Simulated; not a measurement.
**Quasiparticle gap of BO (GaSe-type monolayer)**

Aim: the quasiparticle gap of BO (GaSe-type monolayer), starting from PBE.

Calculated with an electronic-structure code; PBE, then G0W0 on it, plane waves, PAW.

## 1. The structure

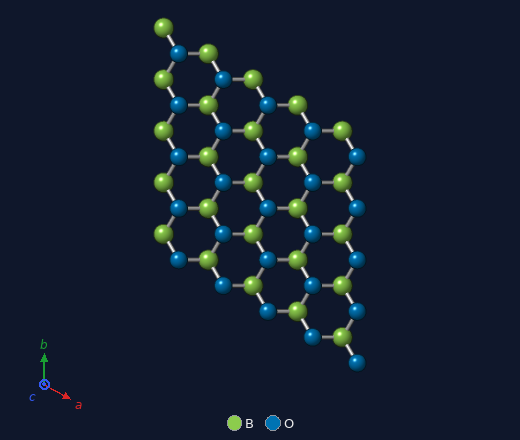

Start, viewed from above; boron green, oxygen blue. 5×5×1 cells are drawn.

The cell holds 4 atoms: 2 B and 2 O. Cell: a = 2.171 Å, b = 2.171 Å, c = 32.900 Å, α = 90.0°, β = 90.0°, γ = 120.0°. Vacuum lies along c.

The start is a generated structure, not a measured one. The Coulomb interaction is cut off across the vacuum.

## 2. Relaxation

The structure is relaxed first.

This step: DFT, PBE, plane waves, PAW; PAW set soft_1.

The input, input.yaml:

```yaml
crystal:
  lattice:
    - [2.17092, 0.0, 0.0]
    - [-1.08546, 1.8800718696, 0.0]
    - [0.0, 0.0, 32.9]
  atoms:
    - { symbol: B, position: [0.3333333333, 0.6666666667, 0.5255319149] }
    - { symbol: B, position: [0.3333333333, 0.6666666667, 0.4744680851] }
    - { symbol: O, position: [0.6666666667, 0.3333333333, 0.5430723404] }
    - { symbol: O, position: [0.6666666667, 0.3333333333, 0.4569276596] }
  periodic: [true, true, false]
kpoints:
  mp_grid: { grid: [12, 12, 1] }
hamiltonian:
  xc: pbe
  pseudopotentials: { kind: paw, paw: { folder: soft_1 } }
scf:
  occupations: { method: fermi_dirac, width: 0.02 }
relax:
  f_tol: 0.01
  max_steps: 100
  cell: {}
output:
  write_density: true
  write_potential: true
  elf: true
  volumetric_format: npy
```

On the command line:

```bash
$ dft run input.yaml --threads 4 --pin off --max-ram 17510MiB --backend cpu --events-out ev --progress --plain --runs-dir out
```

Numbers of over 12 decimals in the logs are rounded to 6 here.

Output:

```text
Engine: dft, aarch64-unknown-linux-gnu
Pseudopotentials: kind: paw
Pseudopotential: B, paw, valence charge 3, recommended cutoff 420 eV (normal), soft_1/B.paw
Pseudopotential: O, paw, valence charge 6, recommended cutoff 420 eV (normal), soft_1/O.paw
Functional definition: PBE
  parameter kappa = 0.804
  parameter beta = 0.066725
  exchange = pbe_x(kappa = kappa, mu = beta*pi^2/3)
  correlation = pbe_c(beta = beta)
Crystal: 4 atoms, lattice volume = 134.281 Å³
Basis set: ecut = 420 eV, 2701 PW (Γ), exchange–correlation on 30×30×450 points (8 copies of the dense FFT grid, shifted against one another)
Bands: 13, of which v1, the nominal top of the filled ones, is band 9 counted from 1 (8 counted from 0)
Symmetry: 12 space group operations
Space group: P-6m2 (ITA 187), of the structure as read, at distance tolerance 5.1e-5 Å
k-points: 19 of 144 (time reversal used)
Non-local potential: B, projectors of the file, l = 0: 2, l = 1: 2, l = 2: 1
Non-local potential: O, projectors of the file, l = 0: 2, l = 1: 2, l = 2: 1
PAW form: soft (Blöchl's): semilocal exchange-correlation on the pseudo side does not see the compensation charge
PAW one-centre angular grid: B, 110 points (default); XC on 64 Gauss nodes
PAW one-centre angular grid: O, 110 points (default); XC on 64 Gauss nodes
Initial density: superposition of atomic densities (neutral atoms: chi_scale 0, normalization atom)
Initial wavefunctions: pseudopotential atomic-orbital guess
Functional: x = pbe(κ = 0.804, μ = 0.219515), c = pbe(β = 0.066725)
SCF iter   1: F=—  HF=-1447.939737 eV  |F-HF|=—  |Δ(HF+E_count)|=         —  Δρ=7.73e-2  dr2=5.38e0  ethr=3.10e-3  ⟨swp⟩=12.9  Hψ=2941  notcnv=0
preconditioner: auto → Resta (q_TF=auto, 1.952 Å⁻¹)  ε∞=1.4  [insulator: Δε(μ)=5.882 eV  Ē_g=22.031 eV  σ=0.020 eV  W_gap=1.00  n_scr=20 (ndim 8)  ℏωp=13.6 eV  f_vac=0.802  D(μ)=0.00/eV (n_scr^D=0)  ε∞_Penn≈1.4  vacuum switching on, ρ_ref=3.5e-2 e/Å³]
SCF iter   2: F=—  HF=-1446.211640 eV  |F-HF|=—  |Δ(HF+E_count)|=    1.73e0  Δρ=2.56e-2  dr2=5.50e-1  ethr=3.10e-3  ⟨swp⟩=4.4  Hψ=941  notcnv=0
SCF iter   3: F=—  HF=-1446.118159 eV  |F-HF|=—  |Δ(HF+E_count)|=   9.35e-2  Δρ=9.87e-3  dr2=1.06e-1  ethr=3.06e-3  ⟨swp⟩=5.0  Hψ=686  notcnv=0  defer=1
SCF iter   4: F=—  HF=-1446.101431 eV  |F-HF|=—  |Δ(HF+E_count)|=   1.67e-2  Δρ=3.12e-3  dr2=4.23e-3  ethr=5.87e-4  ⟨swp⟩=4.0  Hψ=711  notcnv=0
SCF iter   5: F=—  HF=-1446.102225 eV  |F-HF|=—  |Δ(HF+E_count)|=   7.93e-4  Δρ=4.79e-4  dr2=1.26e-4  ethr=2.35e-5  ⟨swp⟩=4.4  Hψ=707  notcnv=0
SCF iter   6: F=—  HF=-1446.102300 eV  |F-HF|=—  |Δ(HF+E_count)|=   7.52e-5  Δρ=9.42e-5  dr2=6.27e-6  ethr=7.01e-7  ⟨swp⟩=3.5  Hψ=595  notcnv=0
SCF iter   7: F=—  HF=-1446.102269 eV  |F-HF|=—  |Δ(HF+E_count)|=   3.11e-5  Δρ=1.13e-5  dr2=9.68e-8  ethr=5.56e-10  ⟨swp⟩=14.0  Hψ=2857  notcnv=0
SCF iter   8: F=-1446.102269 eV  HF=-1446.102269 eV  |F-HF|=9.69e-11  |Δ(HF+E_count)|=   8.08e-9  Δρ=9.87e-7  dr2=7.63e-10  ethr=5.38e-10  ⟨swp⟩=11.4  Hψ=2331  notcnv=0
SCF 1 converged in 8 iterations: F = -1446.102269 eV  dr2 = 7.63e-10
  greatest PAW one-centre occupation: 0.881 electrons in one spin orbital (limit 2), on the O atom at site 3 (counted from 0), in its partial waves of l = 0
relax step   1: F+E_penalty+E_count = -1446.10226883 eV  Δ(F+E_penalty+E_count) = +0.000e0 eV  max|allowed force component| = 2.895e0 eV/Å  Δτ_max = 0.0000 Å  P = +91.461 N/m  Ω = 134.281 Å³  fix = [c, alpha, beta]  reactions: c +0.000 N/m  (8 SCF iters, dr2 threshold 1.00e-7 eV, accepted)
[... from here on, the SCF cycles and remarks between the steps are left out ...]
relax step   2: F+E_penalty+E_count = -1447.83598326 eV  Δ(F+E_penalty+E_count) = -1.734e0 eV  max|allowed force component| = 1.509e0 eV/Å  Δτ_max = 0.0295 Å  P = +44.185 N/m  Ω = 147.698 Å³  energy of the carried Pulay correction = -8.003e-3 eV  fix = [c, alpha, beta]  reactions: c +0.000 N/m  (7 SCF iters, dr2 threshold 4.00e-7 eV, accepted)
relax step   3: F+E_penalty+E_count = -1448.55121991 eV  Δ(F+E_penalty+E_count) = -7.152e-1 eV  max|allowed force component| = 5.318e-1 eV/Å  Δτ_max = 0.0188 Å  P = +10.514 N/m  Ω = 162.062 Å³  energy of the carried Pulay correction = -1.577e-2 eV  fix = [c, alpha, beta]  reactions: c +0.000 N/m  (7 SCF iters, dr2 threshold 4.00e-7 eV, accepted)
relax step   4: F+E_penalty+E_count = -1448.60665243 eV  Δ(F+E_penalty+E_count) = -5.543e-2 eV  max|allowed force component| = 2.041e-1 eV/Å  Δτ_max = 0.0080 Å  P = +1.895 N/m  Ω = 166.713 Å³  energy of the carried Pulay correction = -1.813e-2 eV  fix = [c, alpha, beta]  reactions: c +0.000 N/m  (6 SCF iters, dr2 threshold 4.00e-7 eV, accepted)
relax step   5: F+E_penalty+E_count = -1448.60875083 eV  Δ(F+E_penalty+E_count) = -2.098e-3 eV  max|allowed force component| = 5.872e-2 eV/Å  Δτ_max = 0.0019 Å  P = +0.117 N/m  Ω = 167.719 Å³  energy of the carried Pulay correction = -1.863e-2 eV  fix = [c, alpha, beta]  reactions: c +0.000 N/m  (5 SCF iters, dr2 threshold 4.00e-7 eV, accepted)
relax step   6: F+E_penalty+E_count = -1448.60879189 eV  Δ(F+E_penalty+E_count) = -4.106e-5 eV  max|allowed force component| = 1.110e-2 eV/Å  Δτ_max = 0.0022 Å  P = -0.000 N/m  Ω = 167.796 Å³  energy of the carried Pulay correction = -1.867e-2 eV  fix = [c, alpha, beta]  reactions: c -0.000 N/m  (4 SCF iters, dr2 threshold 2.15e-7 eV, accepted)
relax step   7: F+E_penalty+E_count = -1448.60880961 eV  Δ(F+E_penalty+E_count) = -1.772e-5 eV  max|allowed force component| = 8.707e-4 eV/Å  Δτ_max = 0.0009 Å  P = -0.004 N/m  Ω = 167.785 Å³  energy of the carried Pulay correction = -1.867e-2 eV  fix = [c, alpha, beta]  reactions: c -0.000 N/m  (5 SCF iters, dr2 threshold 7.70e-9 eV, accepted)
relax step   8: F+E_penalty+E_count = -1448.69951505 eV  Δ(F+E_penalty+E_count) = -9.071e-2 eV  max|allowed force component| = 3.068e-2 eV/Å  Δτ_max = 0.0000 Å  P = +2.966 N/m  Ω = 167.785 Å³  fix = [c, alpha, beta]  reactions: c +0.000 N/m  stress off target by 2.97e0 N/m on what of the cell is left free  SCF on the basis re-selected at this cell (its energy is not comparable with the rows above)  (7 SCF iters)
relax step   9: F+E_penalty+E_count = -1448.70419058 eV  Δ(F+E_penalty+E_count) = -4.676e-3 eV  max|allowed force component| = 6.630e-3 eV/Å  Δτ_max = 0.0023 Å  P = +0.270 N/m  Ω = 169.737 Å³  energy of the carried Pulay correction = -1.222e-3 eV  fix = [c, alpha, beta]  reactions: c +0.000 N/m  (5 SCF iters, dr2 threshold 4.00e-7 eV, accepted)
relax step  10: F+E_penalty+E_count = -1448.70411375 eV  Δ(F+E_penalty+E_count) = +7.683e-5 eV  max|allowed force component| = 2.567e-3 eV/Å  Δτ_max = 0.0008 Å  P = +0.013 N/m  Ω = 169.941 Å³  energy of the carried Pulay correction = -1.357e-3 eV  fix = [c, alpha, beta]  reactions: c +0.000 N/m  (4 SCF iters, dr2 threshold 1.10e-7 eV, accepted)
relax step  11: F+E_penalty+E_count = -1448.70550646 eV  Δ(F+E_penalty+E_count) = -1.393e-3 eV  max|allowed force component| = 3.028e-3 eV/Å  Δτ_max = 0.0000 Å  P = +0.041 N/m  Ω = 169.941 Å³  fix = [c, alpha, beta]  reactions: c +0.000 N/m  stress off target by 4.13e-2 N/m on what of the cell is left free  SCF on the basis re-selected at this cell (its energy is not comparable with the rows above)  (6 SCF iters)
basis re-selected at this cell: Δ(F+E_penalty+E_count) = -1.393e-3 eV, ΔP = +0.028 N/m vs the last step (what re-selecting the basis moved, of the pressure what is left beyond the Pulay correction that the steps carried, after the strain that the cell walked since its last selection, with what the two solves' SCF thresholds leave and, on support functions, any second-order correction that the steps lacked; it is no m [...]
WARN: The output density's exchange-correlation potential varies sharply where the density is thin. Do not read a vacuum level from v_tot or v_xc, or from such a field of the output density. On a cell that repeats whose density bears no net charge and no dipole along the vacuum's axis use v_es (v_loc + v_h of the components); under efield.dipole_correction with no amplitude use v_es + v_field, which holds any externa [...]
SCF converged after 6 iterations
Free energy (F): -1448.705506 eV
Harris-Foulkes:  -1448.705506 eV  (|F-HF|=1.63e-10)
Internal energy: -1448.705506 eV  (E = F + TS)
E sigma→0 (E₀):  -1448.705506 eV
Fermi energy:    -4.240023 eV
--- Per-component energies (eV) ---
  E_band       = -283.837905
  E_kinetic    = 439.664845
  E_local      = -38477.553320  (includes V_loc(G=0)·N_el)
  E_nonlocal   = 121.114608
  E_hartree    = 18992.843829
  E_xc         = -208.403637
  E_vxc        = -259.519385  (∫ρ·V_xc dr)
  E_paw        = -482.768686  (= ΣΔE_a)
  E_vpaw       = -93.233878  (= ΣTr[D̂ρ^β])
  E_aug_tail   = 0.001592  (compensation charges beyond the density's cutoff)
  E_ewald      = 18166.395263
  E_smearing   = -0.000000  (= −TS)
  E_closure    = 0.000000  (closes the sum)
  Σ components = -1448.705506   (vs F -1448.705506, Δ=0.00e0)
--- Forces (eV/Å), atoms counted from 1 ---
  atom   1  B      0.00000000    -0.00000000    -0.00214851
  atom   2  B      0.00000000    -0.00000000     0.00214851
  atom   3  O      0.00000000     0.00000000     0.00302796
  atom   4  O      0.00000000     0.00000000    -0.00302796
  max |Σ_I F_I| component: 9.46e-16 eV/Å
--- 2D stress c σ (N/m, compression-positive) ---
        0.041296      -0.000000       0.000000
       -0.000000       0.041296       0.000000
        0.000000       0.000000       0.000000
  P = ½ c Tr σ = 0.0413 N/m
--- Band table (eV; the first three rows and the last of 19) ---
  k-point 0: bands = [... 5 lower, -10.1898, -10.0065, -10.0065, -6.9367, -0.5267 (-0.5272°), -0.3625 (-0.3643°), 0.3442, 0.3942]
  k-point 1: bands = [... 5 lower, -10.5561, -10.3812, -10.1781, -6.8276, -0.2977 (-0.2982°), -0.1674 (-0.1687°), 0.5786, 0.6114]
  k-point 2: bands = [... 5 lower, -11.3782, -10.8651, -10.6165, -6.6763, 0.2633 (0.2632°), 0.3648 (0.3644°), 1.0048, 1.2696]
  k-point 18: bands = [... 5 lower, -15.4715, -11.1065, -9.8854, -8.1966, -1.6531, 2.9354, 5.0992, 5.8531]
  ° read free of the cell's end (the report's vacuum.weakly_bound_levels)
--- Relaxed structure (9 steps of the walk, 9 accepted, 2 SCFs on fresh bases) ---
  F+E_penalty+E_count = -1448.70550646 eV   max|allowed force component| = 3.028e-3 eV/Å   (the final SCF, on the basis selected at the relaxed cell)
  cell:  # Å, volume = 169.9411 Å³
    - [2.442226, 0, 0.0]
    - [-1.221113, 2.115030, 0.0]
    - [0.0, 0.0, 32.9]
  atoms:
    - { symbol: B, position: [0.333333, 0.666667, 0.526932] }
    - { symbol: B, position: [0.333333, 0.666667, 0.473068] }
    - { symbol: O, position: [0.666667, 0.333333, 0.544422] }
    - { symbol: O, position: [0.666667, 0.333333, 0.455578] }
```

Wall time 12 s (4 threads of Arm Neoverse V2, shared host); peak memory 0.41 GiB; 42 s of CPU time.

Relaxation path:

```
step  energy less that of the first step (eV)  largest force component (eV/Å)  volume (Å³)
   1                                   0.0000                          2.8947       134.28
   2                                  -1.7337                          1.5089       147.70
   3                                  -2.4490                          0.5318       162.06
   4                                  -2.5044                          0.2041       166.71
   5                                  -2.5065                          0.0587       167.72
   6                                  -2.5065                          0.0111       167.80
   7                                  -2.5065                          0.0009       167.79
  8*                                  -2.5972                          0.0307       167.79
   9                                  -2.6019                          0.0066       169.74
  10                                  -2.6018                          0.0026       169.94
 11*                                  -2.6032                          0.0030       169.94
```

Relaxation steps marked * repeat the geometry before them on a plane-wave basis chosen anew for their cell, so energy and pressure can jump there.

Forces are held to the 12 operations that the run works with; a distortion that breaks them can't arise in this run.

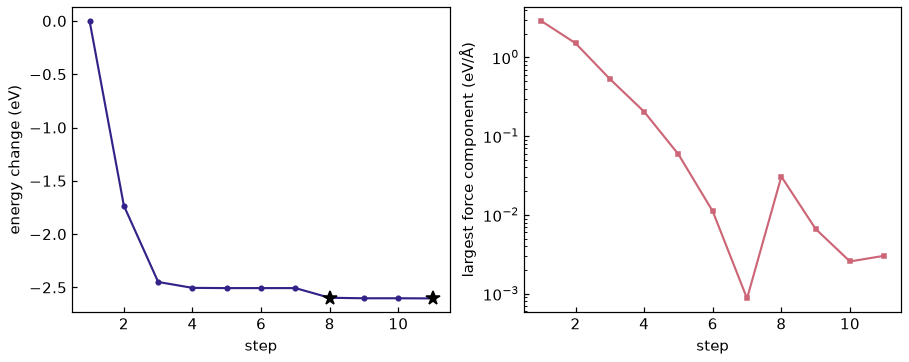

Energy and largest force along the relaxation. Stars mark steps on a basis chosen anew.

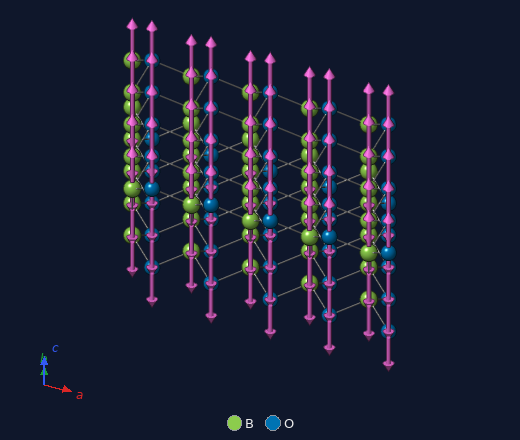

Displacements in the relaxation, exaggerated, measured against the changing cell; the longest in the cell stands for 0.05 Å. 5×5×1 cells are drawn.

```
cell as run  before  after   change
      a (Å)   2.171  2.442  +12.5 %
      b (Å)   2.171  2.442  +12.5 %
```

The atoms that moved most (Å, along periodic axes as changes of fractional coordinates times the final cell, across vacuum about the mean position):

```
atom     dx     dy      dz  length
  B2  0.000  0.000  -0.046   0.046
  B1  0.000  0.000   0.046   0.046
  O3  0.000  0.000   0.044   0.044
  O4  0.000  0.000  -0.044   0.044
```

Final coordinates:

```xyz
4
Lattice="2.4422 0.0000 0.0000 -1.2211 2.1150 0.0000 0.0000 0.0000 32.9000" Properties=species:S:1:pos:R:3
B     0.0000    1.4100   17.3361
B     0.0000    1.4100   15.5639
O     1.2211    0.7050   17.9115
O     1.2211    0.7050   14.9885
```

The program's warnings for this run: xc potential rough in thin density.

## 3. Bands along the symmetry lines

Levels along a band path and on the mesh show where this functional puts the band edges.

The cell differs from the one that the last finished run ended in (c 32.900 → 29.000 Å).

The input, input.yaml:

```yaml
crystal:
  lattice:
    - [2.442226206, 0.0, 0.0]
    - [-1.221113103, 2.1150299362, 0.0]
    - [0.0, 0.0, 29.0]
  atoms:
    - { symbol: B, position: [0.3333333333, 0.6666666667, 0.5305535553] }
    - { symbol: B, position: [0.3333333333, 0.6666666667, 0.4694464447] }
    - { symbol: O, position: [0.6666666667, 0.3333333333, 0.5503965249] }
    - { symbol: O, position: [0.6666666667, 0.3333333333, 0.4496034751] }
  periodic: [true, true, false]
kpoints:
  mp_grid: { grid: [9, 9, 1] }
  band_path:
    path:
      - [0, 0, 0]
      - [0.5, 0, 0]
      - [0.3333333333333, 0.3333333333333, 0]
      - [0, 0, 0]
    npoints: 10
hamiltonian:
  xc: pbe
  pseudopotentials: { kind: paw, paw: { folder: soft_1 } }
scf:
  occupations: { method: fermi_dirac, width: 0.02 }
  n_extra_bands: 5
output:
  eigenvalues: true
  forces: true
  stress: true
  write_density: true
  write_potential: true
  elf: true
  volumetric_format: npy
```

Output:

```text
[...]
Crystal: 4 atoms, lattice volume = 149.796 Å³
Basis set: ecut = 420 eV, 2839 PW (Γ), exchange–correlation on 36×36×400 points (8 copies of the dense FFT grid, shifted against one another)
Bands: 14, of which v1, the nominal top of the filled ones, is band 9 counted from 1 (8 counted from 0)
Symmetry: 12 space group operations
[...]
k-points: 12 of 81 (time reversal used)
[...]
SCF iter   1: F=—  HF=-1449.938020 eV  |F-HF|=—  |Δ(HF+E_count)|=         —  Δρ=6.28e-2  dr2=4.20e0  ethr=3.10e-3  ⟨swp⟩=11.0  Hψ=1573  notcnv=0
[...]
SCF iter   8: F=-1448.705491 eV  HF=-1448.705491 eV  |F-HF|=1.88e-9  |Δ(HF+E_count)|=   2.96e-8  Δρ=2.81e-6  dr2=7.10e-9  ethr=5.56e-10  ⟨swp⟩=26.5  Hψ=2205  notcnv=0
SCF 1 converged in 8 iterations: F = -1448.705491 eV  dr2 = 7.10e-9
[...]
NSCF: frozen V_eff on 31 k-points
[...]
SCF converged after 8 iterations
Free energy (F): -1448.705491 eV
[...]
Internal energy: -1448.705491 eV  (E = F + TS)
E sigma→0 (E₀):  -1448.705491 eV
Fermi energy:    -4.215382 eV
[...]
--- Forces (eV/Å), atoms counted from 1 ---
  atom   1  B     -0.00000000     0.00000000    -0.00204803
  atom   2  B     -0.00000000     0.00000000     0.00204803
  atom   3  O      0.00000000    -0.00000000     0.00290919
  atom   4  O      0.00000000    -0.00000000    -0.00290919
  max |Σ_I F_I| component: 5.09e-16 eV/Å
--- 2D stress c σ (N/m, compression-positive) ---
        0.043519       0.000000       0.000000
        0.000000       0.043519       0.000000
        0.000000       0.000000       0.000000
  P = ½ c Tr σ = 0.0435 N/m
--- Band table (eV; the first three rows and the last of 12) ---
  k-point 0: bands = [... 5 lower, -10.1899, -10.0065, -10.0065, -6.9368, -0.5248 (-0.5269°), -0.3581 (-0.3637°), 0.5343, 0.6139, ... 1 higher]
  k-point 1: bands = [... 5 lower, -10.9278, -10.5189, -10.3021, -6.7693, -0.1211 (-0.1231°), -0.0213 (-0.0247°), 0.9509, 0.9596, ... 1 higher]
  k-point 2: bands = [... 5 lower, -11.2570, -11.1847, -10.9754, -6.6631, -0.0061 (-0.0061°), 1.0134 (1.0123°), 1.3501 (1.3434°), 2.1128, ... 1 higher]
  k-point 11: bands = [... 5 lower, -15.4716, -11.1066, -9.8855, -8.1967, -1.6532, 2.9353, 5.0991, 5.8530, ... 1 higher]
  ° read free of the cell's end (the report's vacuum.weakly_bound_levels)
```

Run time: 2 s. Hardware: 4 threads; peak memory 0.35 GiB; 7.2 s of CPU time.

Numbers from this step:

| Quantity | Value |
| --- | --- |
| filled bands | 9 |
| gap | 4.789 eV |
| valence top at | k = (0.111, 0.111, 0.000) |
| conduction bottom at | M |
| least direct gap | 5.934 eV |
| cell height | 29.00 Å |
| thickness between outer atoms | 2.923 Å |
| ionisation potential (top face) | 6.649 eV |
| electron affinity (top face) | 1.860 eV |

Over mesh and path the gap is 4.789 eV, from k = (0.111, 0.111, 0.000) to k = (0.500, 0.000, 0.000). The least direct gap found is 5.934 eV, at k = (0.350, 0.000, 0.000). On the 9×9×1 mesh alone the same run gives 4.859 eV, so that mesh misses an edge of PBE: 4.859 − 4.789 = +0.070 eV. The program's warnings for this run: xc potential rough in thin density.

The electronic bands at the labelled points (eV, zero at the top of the highest nominally filled band):

```
point  band 6  band 7  band 8  band 9  band 10  band 11  band 12  band 13
    Γ   -3.54   -3.36   -3.36   -0.29     6.12     6.29     7.18     7.26
    M   -5.44   -5.29   -3.46   -1.72     4.79     7.99    11.00    11.46
    K   -8.82   -4.46   -3.24   -1.55     5.00     9.58    11.75    12.50
    Γ   -3.54   -3.36   -3.36   -0.29     6.12     6.29     7.18     7.26
```

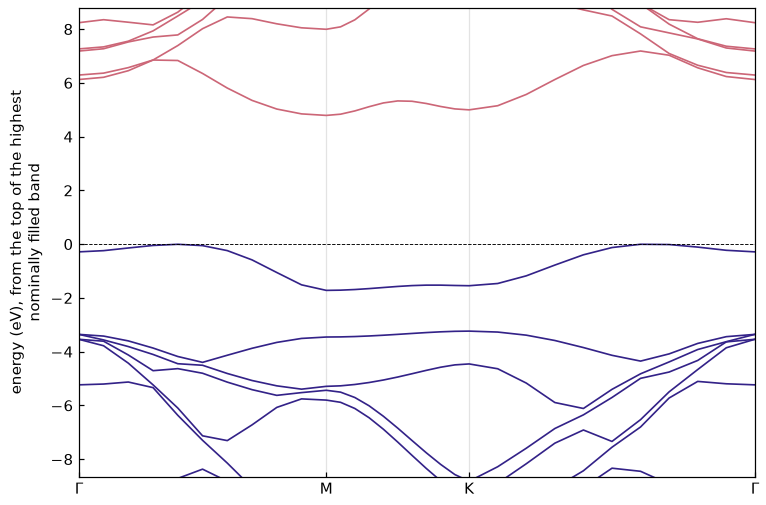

Electronic bands along the path; lines of filled and empty bands in two colours.

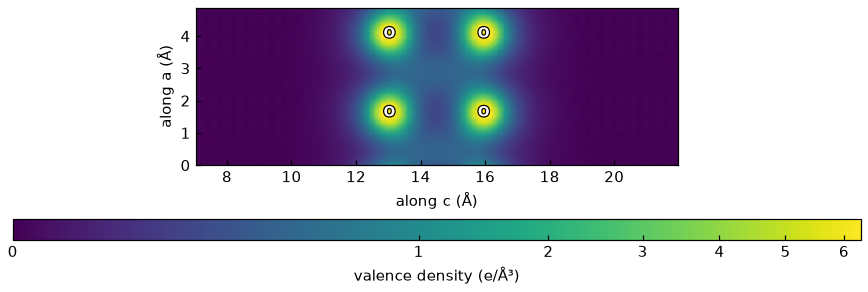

Valence density in the ca plane at fractional y = 0.333, with atoms of O within 0.2 Å of it. It is the smooth field of the valence electrons, not physical close to the nuclei. The colour scale is stretched toward low values. The far vacuum is left out of the map.

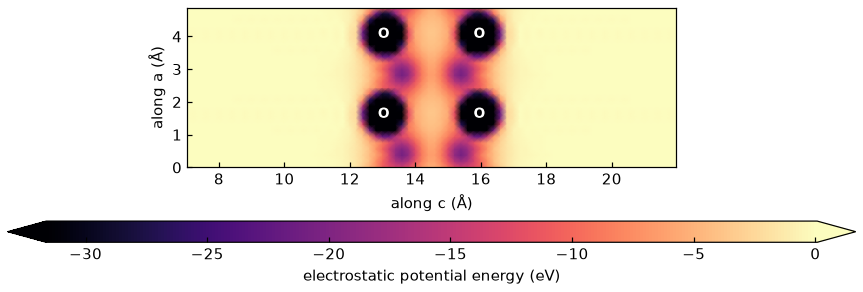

Electrostatic potential energy in the ca plane at fractional y = 0.333, with atoms of O within 0.2 Å of it. With pseudopotentials it is smooth inside the atoms' cores, unlike the true potential. The far vacuum is left out of the map.

[end of part 1 of 2]

[Paths, hosts, dates, memory and timing lines, banners, echoed tables and standing remarks are left out of the program output.]

[Logs are printed without paths, hosts, clocks, repeated set-up lines and the standing remarks that a program may print on its own settings, such as how far it seeks lower states.]

[Runs of the session that timed out or met a known fault of the program may be left out.]

[Cells called generated may have been cut or substituted from an entry of the Crystallography Open Database or the Materials Project.]

[Hosts, paths, dates, database ids (printed as entryN), source tags and the programs' standing remarks are cut or masked in the printed files.]
